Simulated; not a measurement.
## What AgF (model cell, started as NiAs type) distorts into

Which phase does AgF (model cell, started as NiAs type) fall into along its unstable mode, and how much energy does it gain?

Program: an electronic-structure code. Level of theory: DFT PBEsol, scalar-relativistic, plane waves, PAW. Results are calculated unless marked as measured.

The structure was built from a prototype and need not be the compound's stable phase.

### Step 1. Set-up

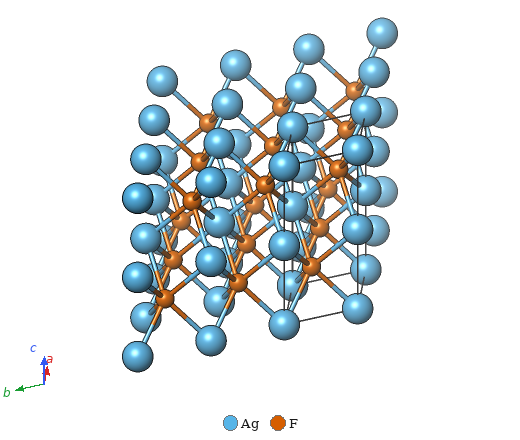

The cell as given, from a free direction (silver blue, fluorine orange). 3×3×1 cells are drawn. Bonds to atoms that aren't drawn are left out. Some periodic images of atoms are drawn too.

### Step 2. The dispersion

The cell comes from relaxations at this level that are not shown. Stability and thermal properties need the whole zone. Linear response on a 3×3×2 q mesh gives force constants as far as a supercell of that size would.

input.yaml

```yaml
crystal:
  lattice:
    - [3.0380659028, 2.5779e-06, 0.0]
    - [-1.5190351839, 2.6310409612, 0.0]
    - [0.0, 0.0, 6.8619586866]
  atoms:
    - { symbol: Ag, position: [0.0, 0.0, 0.0] }
    - { symbol: Ag, position: [0.0, 0.0, 0.5] }
    - { symbol: F, position: [0.3333333333, 0.6666666667, 0.25] }
    - { symbol: F, position: [0.6666666667, 0.3333333333, 0.75] }
kpoints:
  mp_grid: { grid: [15, 15, 6] }
hamiltonian:
  xc: pbesol
scf:
  occupations: { method: methfessel_paxton, width: 0.2 }
output:
  eigenvalues: true
phonons:
  method: dfpt
  qmesh: [3, 3, 2]
  temperatures: { t_max: 1000, t_step: 50 }
  qpath:
    path:
      - [[0.0, 0.0, 0.0], [0.5, 0.0, 0.0], [0.33333333, 0.33333333, 0.0], [0.0, 0.0, 0.0], [0.0, 0.0, 0.5], [0.5, 0.0, 0.5], [0.33333333, 0.33333333, 0.5], [0.0, 0.0, 0.5]]
      - [[0.5, 0.0, 0.5], [0.5, 0.0, 0.0]]
      - [[0.33333333, 0.33333333, 0.5], [0.33333333, 0.33333333, 0.0]]
    npoints: 10
```

On the command line:

```bash
$ dft run input.yaml --threads 4 --pin off --max-ram 7168MiB --backend cpu --events-out ev --progress --plain --runs-dir out
```

Numbers of over 12 decimals in the logs are rounded to 6 here.

The program printed:

```text
Warning: phonons: the dynamical matrix that this run interpolates holds no multipole term above the dipole-dipole one, and a site of this crystal is no centre of inversion, so its interpolated transverse optical and acoustic branches and sound speeds can stay off near Gamma, and the density of states and the thermodynamics with them. What a run solves at a wave vector of phonons.qpoints, Gamma apart, where the deck admits one, is free of this, and under fd what a larger phonons.supercell samples
Engine: dft, x86_64-unknown-linux-gnu
Pseudopotentials: kind: paw
Pseudopotential: Ag, paw, valence charge 19, recommended cutoff 420 eV (normal), Ag.paw
Pseudopotential: F, paw, valence charge 7, recommended cutoff 420 eV (normal), F.paw
Functional definition: PBEsol
  exchange = pbesol_x
  correlation = pbesol_c
Crystal: 4 atoms, lattice volume = 54.850 Å³
Basis set: ecut = 420 eV, 1079 PW (Γ), exchange–correlation on 48×48×96 points (8 copies of the dense FFT grid, shifted against one another)
Bands: 32, of which v1, the nominal top of the filled ones, is band 26 counted from 1 (25 counted from 0)
Symmetry: 24 space group operations
k-points: 108 of 1350
Non-local potential: Ag, projectors of the file, l = 0: 3, l = 1: 2, l = 2: 2, l = 3: 1
Non-local potential: F, projectors of the file, l = 0: 2, l = 1: 2, l = 2: 1
PAW form: soft (Blöchl's): semilocal exchange-correlation on the pseudo side does not see the compensation charge
PAW frozen core: Ag, regenerated for the run's functional, and the local potential with it (the file was generated under x = pbe(κ = 0.804, μ = 0.219515), c = pbe(β = 0.066725))
PAW frozen core: F, regenerated for the run's functional, and the local potential with it (the file was generated under x = pbe(κ = 0.804, μ = 0.219515), c = pbe(β = 0.066725))
PAW one-centre angular grid: Ag, 590 points (default); XC on 64 Gauss nodes
PAW one-centre angular grid: F, 110 points (default); XC on 64 Gauss nodes
Initial density: superposition of atomic densities (neutral atoms: chi_scale 0, normalization atom), corrected by the library's trained network
Initial wavefunctions: pseudopotential atomic-orbital guess
Functional: x = pbesol(κ = 0.804, μ = 0.123457), c = pbesol(β = 0.046)
SCF iter   1: F=—  HF=-16643.177056 eV  |F-HF|=—  |Δ(HF+E_count)|=         —  Δρ=1.76e-2  dr2=1.19e-1  ethr=1.77e-3  ⟨swp⟩=4.7  Hψ=11685  notcnv=0
preconditioner: auto → LDOS  [metal: Δε(μ)=0.059 eV  Ē_g=13.144 eV  σ=0.200 eV  W_gap=0.25  n_scr=22 (ndim 8)  ℏωp=30.1 eV  f_vac=0.034  D(μ)=1.24/eV (n_scr^D=4)  β→1.0]
SCF iter   2: F=—  HF=-16643.212149 eV  |F-HF|=—  |Δ(HF+E_count)|=   3.51e-2  S|Δr|=    0.00e0  Δρ=2.42e-2  dr2=2.12e-1  ethr=2.29e-4  ⟨swp⟩=2.0  Hψ=7389  notcnv=0  defer=169
SCF iter   3: F=—  HF=-16643.152152 eV  |F-HF|=—  |Δ(HF+E_count)|=   6.00e-2  S|Δr|=    0.00e0  Δρ=7.62e-3  dr2=2.05e-2  ethr=2.29e-4  ⟨swp⟩=2.2  Hψ=5023  notcnv=0  defer=169
SCF iter   4: F=—  HF=-16643.145712 eV  |F-HF|=—  |Δ(HF+E_count)|=   6.44e-3  S|Δr|=    0.00e0  Δρ=5.96e-4  dr2=1.80e-4  ethr=3.95e-5  ⟨swp⟩=2.0  Hψ=5007  notcnv=0  defer=169
SCF iter   5: F=—  HF=-16643.145678 eV  |F-HF|=—  |Δ(HF+E_count)|=   3.40e-5  S|Δr|=    0.00e0  Δρ=7.19e-5  dr2=1.10e-6  ethr=3.46e-7  ⟨swp⟩=2.2  Hψ=5264  notcnv=0  defer=169
SCF iter   6: F=—  HF=-16643.145669 eV  |F-HF|=—  |Δ(HF+E_count)|=   9.02e-6  S|Δr|=    0.00e0  Δρ=6.76e-6  dr2=1.78e-8  ethr=2.11e-9  ⟨swp⟩=2.0  Hψ=5385  notcnv=0  defer=157
SCF iter   7: F=—  HF=-16643.145669 eV  |F-HF|=—  |Δ(HF+E_count)|=  7.28e-12  S|Δr|=    0.00e0  Δρ=7.54e-7  dr2=2.05e-10  ethr=3.42e-11  ⟨swp⟩=2.1  Hψ=4681  notcnv=0  defer=156
SCF iter   8: F=-16643.145669 eV  HF=-16643.145669 eV  |F-HF|=3.64e-12  |Δ(HF+E_count)|=  3.64e-12  S|Δr|=    0.00e0  Δρ=7.69e-8  dr2=9.85e-13  ethr=1.00e-12  ⟨swp⟩=9.2  Hψ=16382  notcnv=0
SCF 1 converged in 8 iterations: F = -16643.145669 eV  dr2 = 9.85e-13
  greatest PAW one-centre occupation: 1.001 electrons in one spin orbital (limit 2), on the Ag atom at site 1 (counted from 0), in its partial waves of l = 0
Initial density: read from a saved state, or passed on in memory by an earlier SCF of this step, an earlier step, the calling program or the single point that the run made first
iter 1 solved again at ethr=6.20e-9 eV; its pass at ethr=3.10e-3 eV (dr2=3.23e-6 eV) is discarded
SCF iter   1: F=—  HF=-16643.145669 eV  |F-HF|=—  |Δ(HF+E_count)|=         —  Δρ=1.97e-7  dr2=1.19e-11  ethr=6.20e-9  ⟨swp⟩=3.7  Hψ=21308  notcnv=0
eigensolver tolerance schedule: the retry pair's looser diagonalisation over-reported the residual by 270894.67 of it (diagonalisation noise at 1.18 of the residual, at the tolerance the schedule requests for it); recorded, not acted on — ethr = c·dr2/N_el stays at c = 1.0e-1
preconditioner: auto → LDOS  [insulator: Δε(μ)=0.140 eV  Ē_g=13.243 eV  σ=0.200 eV  W_gap=0.53  n_scr=22 (ndim 8)  ℏωp=30.1 eV  f_vac=0.031  D(μ)=1.20/eV (n_scr^D=4)  ε∞_Penn≈6.2  β→1.0]
SCF iter   2: F=—  HF=-16643.145669 eV  |F-HF|=—  |Δ(HF+E_count)|=   1.03e-9  S|Δr|=    0.00e0  Δρ=3.94e-7  dr2=5.42e-11  ethr=1.00e-12  ⟨swp⟩=2.3  Hψ=6320  notcnv=0
SCF iter   3: F=-16643.145669 eV  HF=-16643.145669 eV  |F-HF|=7.28e-12  |Δ(HF+E_count)|=  2.18e-11  S|Δr|=    0.00e0  Δρ=1.11e-7  dr2=3.93e-12  ethr=1.00e-12  ⟨swp⟩=2.9  Hψ=10093  notcnv=0
SCF 2 converged in 3 iterations: F = -16643.145669 eV  dr2 = 3.93e-12
phonons: the bands overlap, so this run is a metal and interpolates without the dipole-dipole term. If the crystal is really an insulator or semiconductor, its LO-TO splitting is missing
NSCF: frozen V_eff on 108 k-points
NSCF: frozen V_eff on 676 k-points
DFPT response loops at q = (0, 0, 0) (fractional): preconditioner auto → Kerker (q_TF=auto, 2.704 Å⁻¹) (partly filled bands, converged f_vac=0.031); β = 1.00, the filter's whole step (`scf.mixing.beta` (0.50) is not read by the response loops under this deck's `scf.mixing.preconditioner`; to damp them name `kerker` or `kerker_dos`, under which they read `scf.mixing.beta`, and type it under 1.00, their step now; both keys bind the ground state too); Broyden in place of MSR1
NSCF: frozen V_eff on 1352 k-points
DFPT response loops at q = (0, 0, -0.5) (fractional): mixed as the last ones told, above
NSCF: frozen V_eff on 2700 k-points
DFPT response loops at q = (0, 0.333333, 0) (fractional): mixed as the last ones told, above
NSCF: frozen V_eff on 2700 k-points
DFPT response loops at q = (0, 0.333333, -0.5) (fractional): mixed as the last ones told, above
NSCF: frozen V_eff on 2700 k-points
DFPT response loops at q = (0.333333, 0.333333, 0) (fractional): mixed as the last ones told, above
NSCF: frozen V_eff on 2700 k-points
DFPT response loops at q = (0.333333, 0.333333, -0.5) (fractional): mixed as the last ones told, above
SCF converged after 8 iterations
Stability not checked: this state was not tested for a lower state beside it, because cold or Methfessel-Paxton smearing, or corrected tetrahedra, fill the levels in a way that the test cannot read (fill_not_monotonic; see scf.lower_state_search)
Free energy (F): -16643.145669 eV
Harris-Foulkes:  -16643.145669 eV  (|F-HF|=3.64e-12)
Internal energy: -16643.152227 eV  (E = F + TS)
E sigma→0 (E₀):  -16643.147308 eV
Entropy (-TS):   0.006557 eV (1.639 meV/atom)
Fermi energy:    10.301415 eV
--- Per-component energies (eV) ---
  E_band       = -625.256868
  E_kinetic    = 1465.817424
  E_local      = -5894.791752  (includes V_loc(G=0)·N_el)
  E_nonlocal   = 321.254040
  E_hartree    = 2555.269447
  E_xc         = -519.751237
  E_vxc        = -665.066560  (∫ρ·V_xc dr)
  E_paw        = -8062.253917  (= ΣΔE_a)
  E_vpaw       = -963.013296  (= ΣTr[D̂ρ^β])
  E_aug_tail   = 0.004373  (compensation charges beyond the density's cutoff)
  E_ewald      = -6509.430968
  E_core_change = 0.730363  (= ΣΔE_core)
  E_smearing   = 0.006557  (= −TS)
  E_closure    = -0.000000  (closes the sum)
  Σ components = -16643.145669   (vs F -16643.145669, Δ=0.00e0)
--- Band table (eV; the first three rows and the last of 108) ---
  k-point 0: bands = [... 22 lower, 9.0142, 9.0142, 9.7516, 9.7525, 9.7525, 14.2040, 15.7915, 22.9835, ... 2 higher]
  k-point 1: bands = [... 22 lower, 9.0560, 9.0560, 9.7046, 9.7046, 9.9817, 13.5348, 16.5340, 22.1055, ... 2 higher]
  k-point 2: bands = [... 22 lower, 9.1862, 9.1862, 9.5700, 9.5700, 10.6024, 12.4864, 17.8052, 20.6660, ... 2 higher]
  k-point 107: bands = [... 22 lower, 9.1893, 9.1893, 10.2581, 10.2581, 17.9408, 17.9408, 18.1088, 18.1088, ... 2 higher]
--- Phonons (Γ-DFPT): 4 representative perturbations + reference (Σ response iterations 14) ---
  ASR residual: 5.151e-5 → 0.000e0 eV/Å²; symmetrization residual: 2.884e-6 eV/Å²
  ASR residual per site (eV/Å²): 2.44e-5 2.44e-5 5.15e-5 5.15e-5
  Γ frequencies (cm⁻¹): -26.44 -26.44 0.00 0.00 0.00 40.58 40.58 116.09 116.09 164.11 258.48 314.38
--- Phonons (arbitrary-q DFPT): 6 irreducible q on the 3×3×2 mesh ---
  q = [0.0000, 0.0000, 0.0000] (star 1, of the zone-centre solve; hermiticity 7.87e-7, symmetrization 1.32e-7): -26.44 -26.44 -0.00 0.00 0.00 40.58 40.58 116.09 116.09 164.11 258.48 314.38
  q = [0.0000, 0.0000, -0.5000] (star 1, 4 solved perturbations in 1382 linear systems a pass and spin channel, the states on 676 of 1350 k-point pairs; hermiticity 6.06e-7, symmetrization 1.14e-7): -21.53 -21.53 -21.53 -21.53 82.31 82.31 82.31 82.31 111.13 111.13 296.54 296.54
  q = [0.0000, 0.3333, 0.0000] (star 6, 6 solved perturbations in 5700 linear systems a pass and spin channel, the states on 1350 of 1350 k-point pairs; hermiticity 1.09e-6, symmetrization 2.80e-7): -20.19 36.23 50.42 59.72 62.24 91.79 118.88 155.45 191.93 216.03 221.98 261.20
  q = [0.0000, 0.3333, -0.5000] (star 6, 6 solved perturbations in 5700 linear systems a pass and spin channel, the states on 1350 of 1350 k-point pairs; hermiticity 1.01e-6, symmetrization 3.53e-7): 36.41 36.41 42.65 42.65 105.84 105.84 119.48 119.48 211.28 211.28 239.28 239.28
  q = [0.3333, 0.3333, 0.0000] (star 2, 4 solved perturbations in 2680 linear systems a pass and spin channel, the states on 1350 of 1350 k-point pairs; hermiticity 9.65e-7, symmetrization 1.76e-7): -35.71 -35.71 74.63 80.72 90.44 90.44 183.60 183.60 202.08 202.08 218.31 225.59
  q = [0.3333, 0.3333, -0.5000] (star 2, 4 solved perturbations in 2680 linear systems a pass and spin channel, the states on 1350 of 1350 k-point pairs; hermiticity 1.22e-6, symmetrization 3.18e-7): -35.60 -35.60 76.58 76.58 97.37 97.37 131.07 131.07 220.02 220.02 229.49 229.49
  sum rule: each row above includes the acoustic sum rule's correction from the zone centre's row sums; it moved no ω² by more than (0.86 cm⁻¹)²
  mesh force constants: q→R imaginary residual 1.17e-16; ASR residual 5.151e-5 → 0.000e0 eV/Å²; symmetrization residual 2.665e-15 eV/Å²
  interpolated dispersion: 93 rows × 12 modes
  density of states and harmonic sums: on the 24×24×10 q-mesh, interpolated from the force constants of a 3×3×2 supercell (no non-analytic term)
  largest difference from the sums on the solved wave vectors: F 1.19e-1 eV, S 1.51e-4 and C_V 3.23e-5 eV/K
  zero-point energy: 0.090728 eV/cell   skipped modes (ω ≤ 0): 371, of them read as no rigid motion or as one in doubt: 368 (9.047e-1 modes/cell left out, lowest -37.30 cm⁻¹)   left out of the sums: 7.54e-2 of the cell's modes: C_V's classical limit lies that fraction below 3 k_B per atom; for a crystal, a wire or a layer, F and S can be off by more, and a phonons.interpolated_qmesh denser along its periods is the remedy for the sampling
```

Elapsed: 9.5 min, on 4 threads of Intel Xeon 6975P-C (Granite Rapids), shared host; peak memory 4.7 GiB.

In the SCF lines HF is the Harris–Foulkes energy and dr2 the Hartree energy of the density residual, in eV; the loop may stop once dr2 is under the threshold and the program's other checks hold. Hψ counts applications of the Hamiltonian.

This step gave:

| Property | Result |
| --- | --- |
| volume per atom | 13.71 Å³ |
| gap on the k-mesh | 0 eV |
| sum-rule residual before enforcement | 5.15e-5 eV/Å² |
| lowest frequency on the path | -37.28 cm⁻¹ |
| point group | 6/mmm |
| highest frequency on the path or at a solved wavevector | 314.4 cm⁻¹ |
| highest optical mode at the zone centre (no LO-TO term) | 314.4 cm⁻¹ |
| lowest optical zone-centre mode | -26.44 cm⁻¹ |
| lowest mode on the q mesh (acoustic modes at Γ apart) | -35.71 cm⁻¹ |

Frequencies (cm⁻¹) solved at each irreducible wavevector; negative means imaginary. Frequencies by wavevector, by row:

| q in reciprocal lattice units | star | mode 1 | mode 2 | mode 3 | mode 4 | mode 10 | mode 11 | mode 12 |
| --- | --- | --- | --- | --- | --- | --- | --- | --- |
| 0 0 0 | 1 | -26.4 | -26.4 | 0 | 0 | 164.1 | 258.5 | 314.4 |
| 0 0 -0.5 | 1 | -21.5 | -21.5 | -21.5 | -21.5 | 111.1 | 296.5 | 296.5 |
| 0 0.3333 0 | 6 | -20.2 | 36.2 | 50.4 | 59.7 | 216 | 222 | 261.2 |
| 0 0.3333 -0.5 | 6 | 36.4 | 36.4 | 42.6 | 42.6 | 211.3 | 239.3 | 239.3 |
| 0.3333 0.3333 0 | 2 | -35.7 | -35.7 | 74.6 | 80.7 | 202.1 | 218.3 | 225.6 |
| 0.3333 0.3333 -0.5 | 2 | -35.6 | -35.6 | 76.6 | 76.6 | 220 | 229.5 | 229.5 |

Interpolated from a 3×3×2 q mesh. The phonon branches at the labelled points (cm⁻¹):

| point | branch 1 | branch 2 | branch 3 | branch 4 | branch 9 | branch 10 | branch 11 | branch 12 |
| --- | --- | --- | --- | --- | --- | --- | --- | --- |
| Γ | -26 | -26 | 0 | 0 | 116 | 164 | 258 | 314 |
| M | -33 | 46 | 48 | 64 | 166 | 239 | 246 | 252 |
| K | -36 | -36 | 75 | 81 | 202 | 202 | 218 | 226 |
| Γ | -26 | -26 | 0 | 0 | 116 | 164 | 258 | 314 |
| A | -22 | -22 | -22 | -22 | 111 | 111 | 296 | 296 |
| L | 46 | 46 | 70 | 70 | 205 | 205 | 251 | 251 |
| H | -36 | -36 | 77 | 77 | 220 | 220 | 230 | 230 |
| A | -22 | -22 | -22 | -22 | 111 | 111 | 296 | 296 |
| jump to L | 46 | 46 | 70 | 70 | 205 | 205 | 251 | 251 |
| M | -33 | 46 | 48 | 64 | 166 | 239 | 246 | 252 |
| jump to H | -36 | -36 | 77 | 77 | 220 | 220 | 230 | 230 |
| K | -36 | -36 | 75 | 81 | 202 | 202 | 218 | 226 |

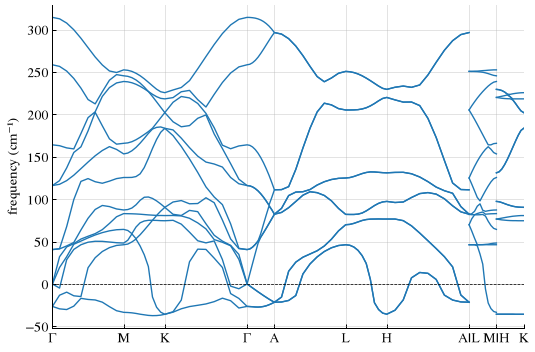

Phonon branches along the path.

Symmetry leaves 6 wavevectors to solve. The lowest mode among them, the acoustic zeros apart, lies at q = (0.333, 0.333, 0) and is imaginary, 35.7i cm⁻¹, so the energy falls along it.

(Part 1 of 2 ends here.)

[Logs are printed without paths, hosts, clocks, repeated set-up lines and the standing remarks that a program may print on its own settings, such as how far it seeks lower states.]

[Hosts, paths, dates, database ids (printed as entryN), source tags and the programs' standing remarks are cut or masked in the printed files.]
